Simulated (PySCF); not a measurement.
Run report: C$_{4}$H$_{4}$O$_{2}$, excited-state calculation

System: C$_{4}$H$_{4}$O$_{2}$ (2(3h)-furanone).
Method: TDDFT PBE0/def2-SVPD, vertical, gas phase, core orbitals frozen in the response (PySCF 2.14.0).

The geometry comes from this level: GFN2-xTB.

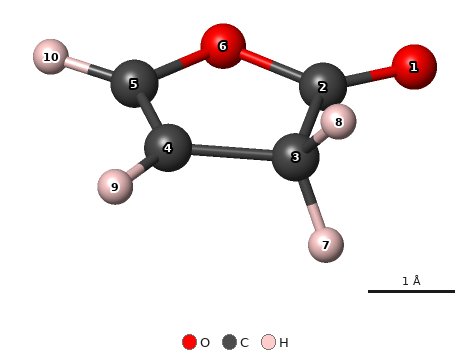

**Figure 1.** The structure as given in the input (ball-and-stick view, seen at a tilt; atoms are numbered from 1 in the order of the input). Bond lengths as drawn: C–C 1.33 to 1.52 Å, C–H 1.07 to 1.09 Å and C–O 1.19 to 1.37 Å.

Key numbers:

- outcome: converged
- total energy: −304.717696 hartree
- HOMO: −7.42 eV
- LUMO: −0.69 eV
- dipole moment: 4.06 D
- mean polarisability: 49.46 a.u.
- lowest singlet excitation: 5.53 eV
- hardware: 1 CPU thread, shared host
- wall time: 14 s
- peak memory: 0.69 GiB

Input file:
```
{"job": {"kind": "uv", "xc": "PBE0", "basis": "def2-SVPD", "nstates": 6, "ntriplets": 2}, "charge": 0, "multiplicity": 1}
O     -1.603309     1.847141    -0.111047
C     -0.725416     1.040958    -0.038912
C     -0.816087    -0.473835    -0.143182
C      0.610933    -0.874910     0.028535
C      1.328922     0.228976     0.193772
O      0.576455     1.376323     0.159423
H     -1.475353    -0.868727     0.631840
H     -1.237047    -0.762901    -1.107857
H      0.968698    -1.884180     0.017058
H      2.381088     0.375811     0.347841
```

The first line tells a small driver script what to run in PySCF; the rest is the geometry in Å.

Command:
```bash
OMP_NUM_THREADS=1 python <driver script> task.json out
```

What the program printed:
```
coarse grid: 9000 points
cycle   1  E = -304.5214517807  dE =  1.201e+00  |g| = 8.356e-01  |ddm| = 4.727e+00
cycle   2  E = -304.1468429263  dE =  3.746e-01  |g| = 1.631e+00  |ddm| = 2.827e+00
cycle   3  E = -304.6506907291  dE = -5.038e-01  |g| = 2.313e-01  |ddm| = 2.052e+00
cycle   4  E = -304.6605219189  dE = -9.831e-03  |g| = 8.209e-02  |ddm| = 3.016e-01
cycle   5  E = -304.6616063493  dE = -1.084e-03  |g| = 2.422e-02  |ddm| = 9.266e-02
cycle   6  E = -304.6617304386  dE = -1.241e-04  |g| = 7.761e-03  |ddm| = 3.975e-02
cycle   7  E = -304.6617434194  dE = -1.298e-05  |g| = 2.785e-03  |ddm| = 1.378e-02
cycle   8  E = -304.6617452375  dE = -1.818e-06  |g| = 5.030e-04  |ddm| = 3.899e-03
final grid: 88736 points
cycle   9  E = -304.7176673821  dE = -1.080e-05  |g| = 1.222e-02  |ddm| = 1.010e-01
cycle  10  E = -304.7176121261  dE =  5.526e-05  |g| = 2.094e-02  |ddm| = 3.439e-02
cycle  11  E = -304.7176955019  dE = -8.338e-05  |g| = 1.954e-03  |ddm| = 2.309e-02
cycle  12  E = -304.7176962507  dE = -7.487e-07  |g| = 3.005e-04  |ddm| = 2.010e-03
cycle  13  E = -304.7176962639  dE = -1.326e-08  |g| = 1.542e-04  |ddm| = 5.470e-04
cycle  14  E = -304.7176962687  dE = -4.784e-09  |g| = 4.824e-05  |ddm| = 2.137e-04
cycle  15  E = -304.7176962692  dE = -5.255e-10  |g| = 1.274e-05  |ddm| = 7.587e-05
```

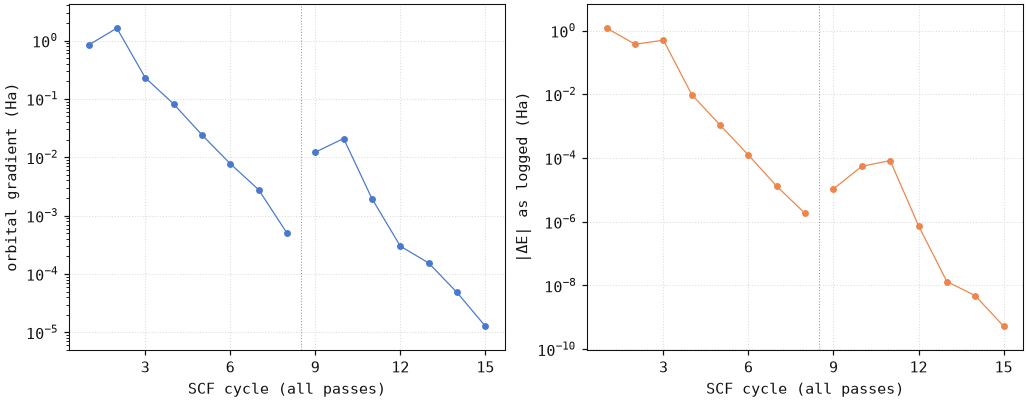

**Figure 2.** Convergence of the self-consistent field: orbital gradient and size of the energy change against the SCF cycle. The dotted line marks the change from a coarse to the final integration grid. The first 8 cycles use a coarse grid, the final grid takes over at cycle 9, and the field converges after 15 cycles in all.

```
converged SCF energy = -304.7176962692

Static polarisability (au): isotropic 49.464, principal 35.186 54.262 58.944

Singlet excitations
state   eV       nm        f      main configurations
  1   5.5265    224.3   0.00049   H-1->L 0.88, H-1->L+1 0.11
  2   5.7343    216.2   0.07857   H->L 0.94
  3   6.7538    183.6   0.01104   H->L+2 0.99
  4   7.1610    173.1   0.08617   H->L+1 0.87
  5   7.2191    171.7   0.00007   H-1->L+1 0.87, H-1->L 0.11
  6   7.4882    165.6   0.00900   H->L+3 0.98

Triplet excitations (Tamm-Dancoff, eV): 4.0220 5.0330
```

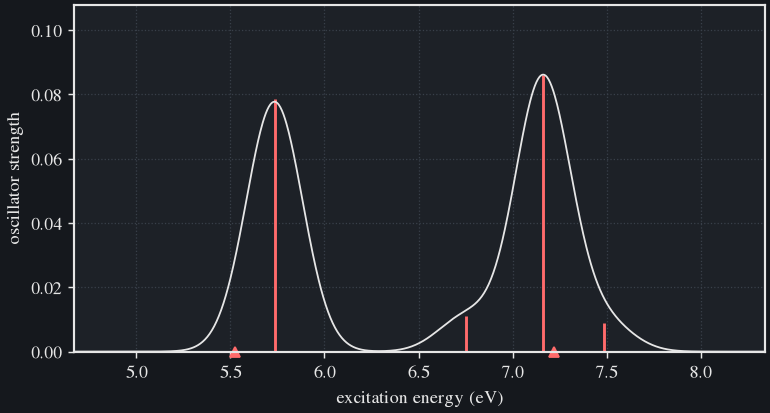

**Figure 3.** Computed excitations as sticks (degenerate states added up, dark ones marked on the axis), with a Gaussian envelope of 0.35 eV full width at half maximum, scaled to the tallest. Of the 6 states the lowest lies at 5.53 eV (f = 0.000); the strongest line is at 7.16 eV, or 173 nm (f = 0.086).

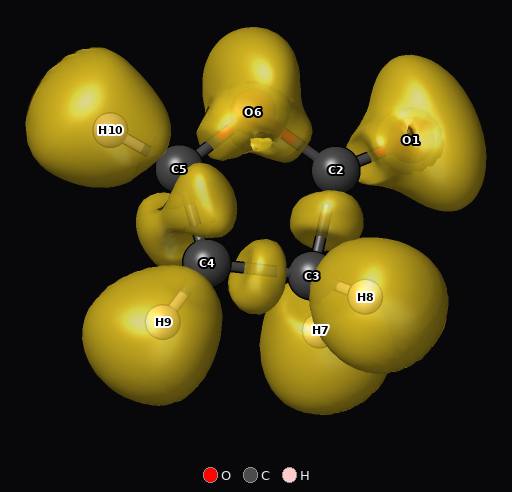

**Figure 4.** Isosurface of the ELF at 0.75 (yellow), seen at a tilt. Only the valence region is drawn (cores and ρ < 0.01 e/Å³ removed). Along the contacts the grid gives the following. C–O (1.19 Å): the ELF peaks at about 0.85 between the atoms; a double or triple bond. C–C (1.33 Å): the ELF peaks at about 0.90 between the atoms; a double or triple bond.

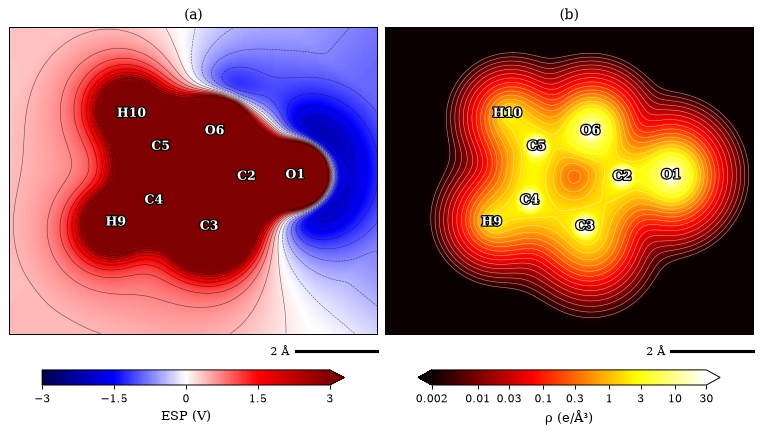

**Figure 5.** (a) molecular electrostatic potential; (b) total electron density on the plane of atoms O6, C5 and H10. Atoms in the plane: O, C and H. C–O (1.19 Å): ρ is about 3.4 e/Å³ halfway. C–H (1.07 Å): ρ at the midpoint is about 2 e/Å³. C–C (1.49 Å): ρ is about 1.7 e/Å³ halfway.

Hardware used: one thread of Arm Neoverse V2. The machine was shared with other jobs.
